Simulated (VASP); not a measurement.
# GaS monolayer and its bilayer, part 8 of 9

What are the lattice, gap and band positions of GaS monolayer, and what does a second sheet change?

VASP 6.6.1, plane waves and PAW; the level of theory is named at each step.

So far. Step 12 (A rigid stacking): Energy at zero smearing: -83.00354 eV.

## Step 13: Relaxing the bilayer

Level of this step: r2SCAN with rVV10; plane waves and PAW (Ga, S) (VASP).

The lowest stacking relaxes at the monolayer's lattice.

File INCAR:

```
SYSTEM = GaS
PREC = Normal
ENCUT = 350
EDIFF = 1E-07
NELM = 120
ISMEAR = 0
SIGMA = 0.03
LREAL = .FALSE.
ALGO = Normal
METAGGA = R2SCAN
LUSE_VDW = .TRUE.
IVDW_NL = 2
BPARAM = 11.95
CPARAM = 0.0093
LASPH = .TRUE.
NBANDS = 26
LORBIT = 11
LWAVE = .FALSE.
LCHARG = .FALSE.
KPAR = 4
IBRION = 2
NSW = 70
ISIF = 2
EDIFFG = -0.004
POTIM = 0.8
MAXMIX = 40
IDIPOL = 3
LDIPOL = .TRUE.
DIPOL = 0.5 0.5 0.5
```

File POSCAR:

```
GaS
1.0
    3.5826026901      0.0000000000      0.0000000000
   -1.7913013451      3.1026249413      0.0000000000
    0.0000000000      0.0000000000     29.3060749880
Ga S
4 4
Direct
    0.3333333300      0.6666666700      0.3270138000
    0.3333333300      0.6666666700      0.4101384000
    0.6666666700      0.3333333300      0.5898616000
    0.6666666700      0.3333333300      0.6729862000
    0.6666666700      0.3333333300      0.2900422500
    0.6666666700      0.3333333300      0.4471099400
    0.3333333300      0.6666666700      0.5528900600
    0.3333333300      0.6666666700      0.7099577500
```

File KPOINTS:

```
Automatic mesh
0
Gamma
12 12 1
0 0 0
```

PAW data sets: Ga and S (PBE family, release 64).

The run is started by

```bash
> mpirun -np 4 vasp_std
```

Output:

```text
[... set-up lines as in an earlier step ...]
 entering main loop
       N       E                     dE             d eps       ncg     rms          rms(c)
Total rVV10 correction in eV:      0.9099226    47.1555779
Total rVV10 correction in eV:      0.9099226    47.1555779
Total rVV10 correction in eV:      0.9099226    47.1555779
Total rVV10 correction in eV:      0.9099226    47.1555779
[... 5 cycles as in an earlier step ...]
Total rVV10 correction in eV:      0.9378829    47.1559821
Total rVV10 correction in eV:      0.9378829    47.1559821
Total rVV10 correction in eV:      0.9378829    47.1559821
Total rVV10 correction in eV:      0.9378829    47.1559821
[... 1 cycle as in an earlier step ...]
Total rVV10 correction in eV:      0.9907333    47.1564942
Total rVV10 correction in eV:      0.9907333    47.1564942
Total rVV10 correction in eV:      0.9907333    47.1564942
Total rVV10 correction in eV:      0.9907333    47.1564942
[... 1 cycle as in an earlier step ...]
Total rVV10 correction in eV:      0.9771684    47.1561992
Total rVV10 correction in eV:      0.9771684    47.1561992
Total rVV10 correction in eV:      0.9771684    47.1561992
Total rVV10 correction in eV:      0.9771684    47.1561992
[... 1 cycle as in an earlier step ...]
Total rVV10 correction in eV:      0.9810869    47.1561367
Total rVV10 correction in eV:      0.9810869    47.1561367
Total rVV10 correction in eV:      0.9810869    47.1561367
Total rVV10 correction in eV:      0.9810869    47.1561367
[... 1 cycle as in an earlier step ...]
Total rVV10 correction in eV:      0.9842978    47.1560419
Total rVV10 correction in eV:      0.9842978    47.1560419
Total rVV10 correction in eV:      0.9842978    47.1560419
Total rVV10 correction in eV:      0.9842978    47.1560419
[... 1 cycle as in an earlier step ...]
Total rVV10 correction in eV:      0.9853649    47.1559353
Total rVV10 correction in eV:      0.9853649    47.1559353
Total rVV10 correction in eV:      0.9853649    47.1559353
Total rVV10 correction in eV:      0.9853649    47.1559353
[... 1 cycle as in an earlier step ...]
Total rVV10 correction in eV:      0.9861885    47.1558738
Total rVV10 correction in eV:      0.9861885    47.1558738
Total rVV10 correction in eV:      0.9861885    47.1558738
Total rVV10 correction in eV:      0.9861885    47.1558738
DAV:  12    -0.830052749666E+02   -0.21973E-03   -0.71579E-05  1286   0.495E-02    0.285E-02
Total rVV10 correction in eV:      0.9866607    47.1557640
Total rVV10 correction in eV:      0.9866607    47.1557640
Total rVV10 correction in eV:      0.9866607    47.1557640
Total rVV10 correction in eV:      0.9866607    47.1557640
DAV:  13    -0.830055373532E+02   -0.26239E-03   -0.67188E-05  1254   0.370E-02    0.193E-02
Total rVV10 correction in eV:      0.9869543    47.1557003
Total rVV10 correction in eV:      0.9869543    47.1557003
Total rVV10 correction in eV:      0.9869543    47.1557003
Total rVV10 correction in eV:      0.9869543    47.1557003
DAV:  14    -0.830056806287E+02   -0.14328E-03   -0.17503E-05  1282   0.213E-02    0.144E-02
Total rVV10 correction in eV:      0.9870748    47.1556412
Total rVV10 correction in eV:      0.9870748    47.1556412
Total rVV10 correction in eV:      0.9870748    47.1556412
Total rVV10 correction in eV:      0.9870748    47.1556412
DAV:  15    -0.830058206569E+02   -0.14003E-03   -0.82118E-06  1232   0.131E-02    0.111E-02
Total rVV10 correction in eV:      0.9872243    47.1555757
Total rVV10 correction in eV:      0.9872243    47.1555757
Total rVV10 correction in eV:      0.9872243    47.1555757
Total rVV10 correction in eV:      0.9872243    47.1555757
DAV:  16    -0.830059967323E+02   -0.17608E-03   -0.22633E-05  1234   0.186E-02    0.729E-03
Total rVV10 correction in eV:      0.9872422    47.1555698
Total rVV10 correction in eV:      0.9872422    47.1555698
Total rVV10 correction in eV:      0.9872422    47.1555698
Total rVV10 correction in eV:      0.9872422    47.1555698
DAV:  17    -0.830060331106E+02   -0.36378E-04   -0.22666E-06  1246   0.714E-03    0.814E-03
Total rVV10 correction in eV:      0.9872547    47.1555680
Total rVV10 correction in eV:      0.9872547    47.1555680
Total rVV10 correction in eV:      0.9872547    47.1555680
Total rVV10 correction in eV:      0.9872547    47.1555680
DAV:  18    -0.830060891566E+02   -0.56046E-04   -0.74105E-06  1190   0.103E-02    0.410E-03
Total rVV10 correction in eV:      0.9872597    47.1555721
Total rVV10 correction in eV:      0.9872597    47.1555721
Total rVV10 correction in eV:      0.9872597    47.1555721
Total rVV10 correction in eV:      0.9872597    47.1555721
DAV:  19    -0.830060995679E+02   -0.10411E-04   -0.42508E-06  1118   0.849E-03    0.232E-03
Total rVV10 correction in eV:      0.9872485    47.1555822
Total rVV10 correction in eV:      0.9872485    47.1555822
Total rVV10 correction in eV:      0.9872485    47.1555822
Total rVV10 correction in eV:      0.9872485    47.1555822
DAV:  20    -0.830061074806E+02   -0.79127E-05   -0.90178E-07   970   0.599E-03    0.185E-03
Total rVV10 correction in eV:      0.9872411    47.1555895
Total rVV10 correction in eV:      0.9872411    47.1555895
Total rVV10 correction in eV:      0.9872411    47.1555895
Total rVV10 correction in eV:      0.9872411    47.1555895
DAV:  21    -0.830061143102E+02   -0.68296E-05   -0.83000E-07  1004   0.568E-03    0.129E-03
Total rVV10 correction in eV:      0.9872373    47.1555912
Total rVV10 correction in eV:      0.9872373    47.1555912
Total rVV10 correction in eV:      0.9872373    47.1555912
Total rVV10 correction in eV:      0.9872373    47.1555912
DAV:  22    -0.830061162252E+02   -0.19150E-05   -0.39199E-07  1056   0.432E-03    0.145E-03
Total rVV10 correction in eV:      0.9872330    47.1555958
Total rVV10 correction in eV:      0.9872330    47.1555958
Total rVV10 correction in eV:      0.9872330    47.1555958
Total rVV10 correction in eV:      0.9872330    47.1555958
DAV:  23    -0.830061178684E+02   -0.16432E-05   -0.23597E-07   904   0.373E-03    0.553E-04
Total rVV10 correction in eV:      0.9872328    47.1555959
Total rVV10 correction in eV:      0.9872328    47.1555959
Total rVV10 correction in eV:      0.9872328    47.1555959
Total rVV10 correction in eV:      0.9872328    47.1555959
DAV:  24    -0.830061186396E+02   -0.77114E-06   -0.72785E-08   862   0.208E-03    0.252E-04
Total rVV10 correction in eV:      0.9872332    47.1555949
Total rVV10 correction in eV:      0.9872332    47.1555949
Total rVV10 correction in eV:      0.9872332    47.1555949
Total rVV10 correction in eV:      0.9872332    47.1555949
DAV:  25    -0.830061189096E+02   -0.27003E-06   -0.46491E-08   740   0.170E-03    0.285E-04
[...]
Total rVV10 correction in eV:      0.9876613    47.1556390
Total rVV10 correction in eV:      0.9876613    47.1556390
Total rVV10 correction in eV:      0.9876613    47.1556390
Total rVV10 correction in eV:      0.9876613    47.1556390
DAV:   4    -0.830063407168E+02   -0.32661E-05   -0.49140E-05  1224   0.363E-02    0.166E-02
Total rVV10 correction in eV:      0.9876838    47.1557069
Total rVV10 correction in eV:      0.9876838    47.1557069
Total rVV10 correction in eV:      0.9876838    47.1557069
Total rVV10 correction in eV:      0.9876838    47.1557069
DAV:   5    -0.830063407388E+02   -0.21976E-07   -0.78671E-06  1178   0.161E-02    0.122E-02
Total rVV10 correction in eV:      0.9876943    47.1556274
Total rVV10 correction in eV:      0.9876943    47.1556274
Total rVV10 correction in eV:      0.9876943    47.1556274
Total rVV10 correction in eV:      0.9876943    47.1556274
DAV:   6    -0.830063519617E+02   -0.11223E-04   -0.29683E-06  1174   0.115E-02    0.136E-02
Total rVV10 correction in eV:      0.9877227    47.1555969
Total rVV10 correction in eV:      0.9877227    47.1555969
Total rVV10 correction in eV:      0.9877227    47.1555969
Total rVV10 correction in eV:      0.9877227    47.1555969
DAV:   7    -0.830063554423E+02   -0.34806E-05   -0.25942E-06  1200   0.921E-03    0.128E-03
Total rVV10 correction in eV:      0.9877226    47.1555946
Total rVV10 correction in eV:      0.9877226    47.1555946
Total rVV10 correction in eV:      0.9877226    47.1555946
Total rVV10 correction in eV:      0.9877226    47.1555946
DAV:   8    -0.830063551393E+02    0.30299E-06   -0.28447E-07   986   0.414E-03    0.124E-03
Total rVV10 correction in eV:      0.9877241    47.1555949
Total rVV10 correction in eV:      0.9877241    47.1555949
Total rVV10 correction in eV:      0.9877241    47.1555949
Total rVV10 correction in eV:      0.9877241    47.1555949
DAV:   9    -0.830063563781E+02   -0.12388E-05   -0.10302E-07   840   0.266E-03    0.942E-04
Total rVV10 correction in eV:      0.9877238    47.1555934
Total rVV10 correction in eV:      0.9877238    47.1555934
Total rVV10 correction in eV:      0.9877238    47.1555934
Total rVV10 correction in eV:      0.9877238    47.1555934
DAV:  10    -0.830063550182E+02    0.13599E-05   -0.12804E-07   868   0.293E-03    0.519E-04
Total rVV10 correction in eV:      0.9877243    47.1555932
Total rVV10 correction in eV:      0.9877243    47.1555932
Total rVV10 correction in eV:      0.9877243    47.1555932
Total rVV10 correction in eV:      0.9877243    47.1555932
DAV:  11    -0.830063552099E+02   -0.19165E-06   -0.21605E-08   756   0.121E-03    0.422E-04
Total rVV10 correction in eV:      0.9877245    47.1555931
Total rVV10 correction in eV:      0.9877245    47.1555931
Total rVV10 correction in eV:      0.9877245    47.1555931
Total rVV10 correction in eV:      0.9877245    47.1555931
DAV:  12    -0.830063550853E+02    0.12452E-06   -0.36227E-09   684   0.521E-04    0.290E-04
Total rVV10 correction in eV:      0.9877247    47.1555931
Total rVV10 correction in eV:      0.9877247    47.1555931
Total rVV10 correction in eV:      0.9877247    47.1555931
Total rVV10 correction in eV:      0.9877247    47.1555931
DAV:  13    -0.830063551216E+02   -0.36271E-07   -0.17850E-09   624   0.365E-04
Total rVV10 correction in eV:      0.9877248    47.1555931
Total rVV10 correction in eV:      0.9877248    47.1555931
Total rVV10 correction in eV:      0.9877248    47.1555931
Total rVV10 correction in eV:      0.9877248    47.1555931
Total rVV10 correction in eV:      0.9877248    47.1555931
Total rVV10 correction in eV:      0.9877248    47.1555931
Total rVV10 correction in eV:      0.9877248    47.1555931
Total rVV10 correction in eV:      0.9877248    47.1555931
   2 F= -.83006355E+02 E0= -.83006355E+02  d E =-.235779E-03
[... from here on, the cycles between the ionic steps are left out ...]
   3 F= -.83006356E+02 E0= -.83006356E+02  d E =-.236445E-03
   4 F= -.83006573E+02 E0= -.83006573E+02  d E =-.217389E-03
   5 F= -.83006623E+02 E0= -.83006623E+02  d E =-.266883E-03
   6 F= -.83006628E+02 E0= -.83006628E+02  d E =-.271879E-03
   7 F= -.83006766E+02 E0= -.83006766E+02  d E =-.137954E-03
   8 F= -.83006771E+02 E0= -.83006771E+02  d E =-.143629E-03
   9 F= -.83006938E+02 E0= -.83006938E+02  d E =-.166379E-03
  10 F= -.83007393E+02 E0= -.83007393E+02  d E =-.621284E-03
  11 F= -.83008076E+02 E0= -.83008076E+02  d E =-.130488E-02
  12 F= -.83008576E+02 E0= -.83008576E+02  d E =-.180501E-02
 curvature: -31.56 expect dE=-0.146E-03 dE for cont linesearch -0.356E-06
 ZBRENT: bracketing found
 ZBRENT: interpolating
 opt :  19.9192  next Energy=   -83.008577 (dE=-0.181E-02)
 bond charge predicted
       N       E                     dE             d eps       ncg     rms          rms(c)
Total rVV10 correction in eV:      0.9942529    47.1556101
Total rVV10 correction in eV:      0.9942529    47.1556101
Total rVV10 correction in eV:      0.9942529    47.1556101
Total rVV10 correction in eV:      0.9942529    47.1556101
DAV:   1    -0.830085464114E+02    0.29966E-04   -0.41550E-03   994   0.282E-01    0.317E-02
Total rVV10 correction in eV:      0.9942571    47.1556114
Total rVV10 correction in eV:      0.9942571    47.1556114
Total rVV10 correction in eV:      0.9942571    47.1556114
Total rVV10 correction in eV:      0.9942571    47.1556114
DAV:   2    -0.830085666787E+02   -0.20267E-04   -0.22412E-04  1170   0.794E-02    0.213E-02
Total rVV10 correction in eV:      0.9942613    47.1556094
Total rVV10 correction in eV:      0.9942613    47.1556094
Total rVV10 correction in eV:      0.9942613    47.1556094
Total rVV10 correction in eV:      0.9942613    47.1556094
DAV:   3    -0.830085740447E+02   -0.73660E-05   -0.12100E-05  1124   0.184E-02    0.603E-03
Total rVV10 correction in eV:      0.9942639    47.1556065
Total rVV10 correction in eV:      0.9942639    47.1556065
Total rVV10 correction in eV:      0.9942639    47.1556065
Total rVV10 correction in eV:      0.9942639    47.1556065
DAV:   4    -0.830085731705E+02    0.87419E-06   -0.13499E-06  1022   0.708E-03    0.308E-03
Total rVV10 correction in eV:      0.9942648    47.1556086
Total rVV10 correction in eV:      0.9942648    47.1556086
Total rVV10 correction in eV:      0.9942648    47.1556086
Total rVV10 correction in eV:      0.9942648    47.1556086
DAV:   5    -0.830085757041E+02   -0.25336E-05   -0.14425E-07   890   0.306E-03    0.225E-03
Total rVV10 correction in eV:      0.9942645    47.1556102
Total rVV10 correction in eV:      0.9942645    47.1556102
Total rVV10 correction in eV:      0.9942645    47.1556102
Total rVV10 correction in eV:      0.9942645    47.1556102
DAV:   6    -0.830085761027E+02   -0.39860E-06   -0.80687E-08   702   0.242E-03    0.150E-03
Total rVV10 correction in eV:      0.9942652    47.1556096
Total rVV10 correction in eV:      0.9942652    47.1556096
Total rVV10 correction in eV:      0.9942652    47.1556096
Total rVV10 correction in eV:      0.9942652    47.1556096
DAV:   7    -0.830085762246E+02   -0.12191E-06   -0.46125E-08   712   0.175E-03    0.657E-04
Total rVV10 correction in eV:      0.9942653    47.1556098
Total rVV10 correction in eV:      0.9942653    47.1556098
Total rVV10 correction in eV:      0.9942653    47.1556098
Total rVV10 correction in eV:      0.9942653    47.1556098
DAV:   8    -0.830085762939E+02   -0.69303E-07   -0.10442E-08   748   0.849E-04
Total rVV10 correction in eV:      0.9942655    47.1556091
Total rVV10 correction in eV:      0.9942655    47.1556091
Total rVV10 correction in eV:      0.9942655    47.1556091
Total rVV10 correction in eV:      0.9942655    47.1556091
Total rVV10 correction in eV:      0.9942655    47.1556095
Total rVV10 correction in eV:      0.9942655    47.1556095
Total rVV10 correction in eV:      0.9942655    47.1556095
Total rVV10 correction in eV:      0.9942655    47.1556095
  13 F= -.83008576E+02 E0= -.83008576E+02  d E =-.180500E-02
 curvature: -28.57 expect dE=-0.122E-03 dE for cont linesearch -0.116E-07
 trial: gam= 0.03689 g(F)=  0.429E-05 g(S)=  0.000E+00 ort = 0.472E-06 (trialstep = 0.472E+01)
 search vector abs. value=  0.507E-05
 reached required accuracy - stopping structural energy minimisation
```

The job ended after 10 min (4 MPI ranks of Intel Xeon 6975P-C (Granite Rapids), shared host; peak memory 1.5 GiB).

From OUTCAR (step 13):

```text
   NELECT =      36.0000    total number of electrons

 E-fermi :  -1.6494

 k-point     1 :       0.0000    0.0000    0.0000
  band No.  band energies     occupation
    ...
     14      -2.9859      2.00000
     15      -2.9476      2.00000
     16      -2.9476      2.00000
     17      -2.5346      2.00000
     18      -1.8523      2.00000
     19       0.9477      0.00000
     20       1.2695      0.00000
     21       2.0250      0.00000
     22       2.1258      0.00000
     23       3.5973      0.00000
    ...

  Total        0.1181246      0.1181246     -0.0297911     -0.0000000      0.0000000     -0.0000000
  in kB        0.5809855      0.5809855     -0.1465251     -0.0000000      0.0000000     -0.0000000
  external PRESSURE =       0.3384820 kB  Pullay stress =       0.0000000 kB

 POSITION                                       TOTAL-FORCE (eV/Angst)
 -----------------------------------------------------------------------------------
     -0.00000      2.06842      9.53227        -0.000000      0.000000      0.003488
     -0.00000      2.06842     11.96866        -0.000000      0.000000     -0.003948
      1.79130      1.03421     17.33742         0.000000     -0.000000      0.003948
      1.79130      1.03421     19.77380         0.000000     -0.000000     -0.003488
      1.79130      1.03421      8.44956        -0.000000     -0.000000      0.000021
      1.79130      1.03421     13.05025        -0.000000      0.000000     -0.000085
     -0.00000      2.06842     16.25582        -0.000000      0.000000      0.000085
     -0.00000      2.06842     20.85651         0.000000      0.000000     -0.000021
 -----------------------------------------------------------------------------------
    total drift:                               -0.000000     -0.000000      0.000000

  FREE ENERGIE OF THE ION-ELECTRON SYSTEM (eV)
  ---------------------------------------------------
  free  energy   TOTEN  =       -83.0085762939 eV

  energy  without entropy=      -83.0085762939  energy(sigma->0) =      -83.00857629

 vacuum level on the upper side and lower side of the slab         4.419         4.419

[... 9 parts as in an earlier step ...]

[... 10 further parts left out ...]
```

The steps of the relaxation:

| step | energy less that of the first step (eV) | largest force (eV/Å) |
| --- | --- | --- |
| 1 | 0.0000 | 0.0550 |
| 2 | -0.0002 | 0.0449 |
| 3 | -0.0002 | 0.0423 |
| 4 | -0.0005 | 0.0230 |
| 5 | -0.0005 | 0.0303 |
| 6 | -0.0005 | 0.0353 |
| 7 | -0.0006 | 0.0282 |
| 8 | -0.0007 | 0.0345 |
| 9 | -0.0008 | 0.0328 |
| 10 | -0.0013 | 0.0281 |
| 11 | -0.0020 | 0.0189 |
| 12 | -0.0025 | 0.0041 |
| 13 | -0.0025 | 0.0039 |

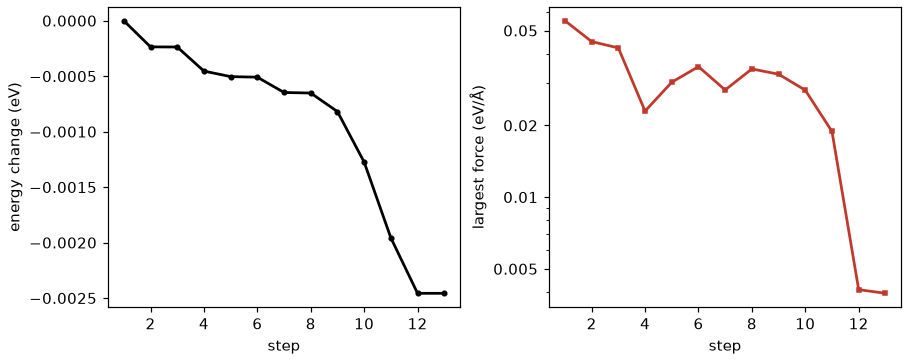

Energy and largest force along the relaxation.

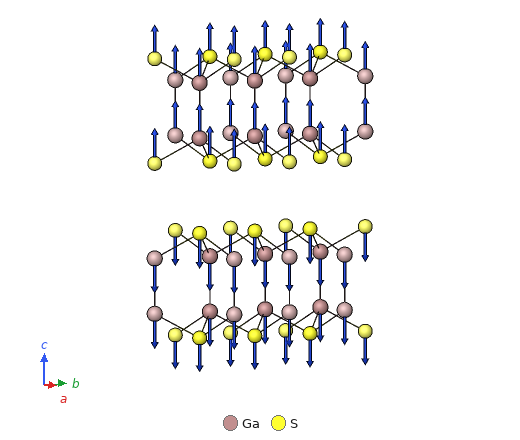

Displacements in the relaxation, exaggerated; the longest in the cell stands for 0.05 Å. 1×3×1 cells are drawn. Some periodic images of atoms are drawn too.

The atoms that moved most (Å):

| atom | dx | dy | dz | length |
| --- | --- | --- | --- | --- |
| S7 | 0.000 | 0.000 | 0.053 | 0.053 |
| S6 | 0.000 | 0.000 | -0.053 | 0.053 |
| Ga1 | 0.000 | 0.000 | -0.051 | 0.051 |
| Ga4 | 0.000 | 0.000 | 0.051 | 0.051 |
| Ga3 | 0.000 | 0.000 | 0.051 | 0.051 |
| Ga2 | 0.000 | 0.000 | -0.051 | 0.051 |
| S5 | 0.000 | 0.000 | -0.050 | 0.050 |
| S8 | 0.000 | 0.000 | 0.050 | 0.050 |

Final coordinates:

```xyz
8
Lattice="3.5826 0.0000 0.0000 -1.7913 3.1026 0.0000 0.0000 0.0000 29.3061" Properties=species:S:1:pos:R:3
Ga    0.0000    2.0684    9.5323
Ga    0.0000    2.0684   11.9687
Ga    1.7913    1.0342   17.3374
Ga    1.7913    1.0342   19.7738
S     1.7913    1.0342    8.4496
S     1.7913    1.0342   13.0503
S     0.0000    2.0684   16.2558
S     0.0000    2.0684   20.8565
```

This step gave:

```
electronic cycles              : 148
free energy (TOTEN)            : -83.0086 eV
Fermi energy                   : -1.649 eV
dipole moment                  : 0, 0, 0 e·Å
gap on the k-mesh              : 2.388 eV
least direct gap on the k-mesh : 2.8 eV
```

The run ended after 13 ionic steps, 0.002 eV below its first step, once the forces on the free atoms met EDIFFG = -0.004.

(Continued in part 9 of 9.)

[Lines on the potential files, build, host, timing and source positions are cut from VASP's logs without a mark.]

[Logs are printed without paths, hosts, clocks, repeated set-up lines and the standing remarks that a program may print on its own settings, such as how far it seeks lower states.]

[Hosts, paths, dates, database ids (printed as entryN), source tags and the programs' standing remarks are cut or masked in the printed files.]

[Runs that stopped without an error message from VASP are left out.]

[In band tables of VASP the shares of atoms and orbitals are scaled to a sum of 1 inside the atoms' spheres.]
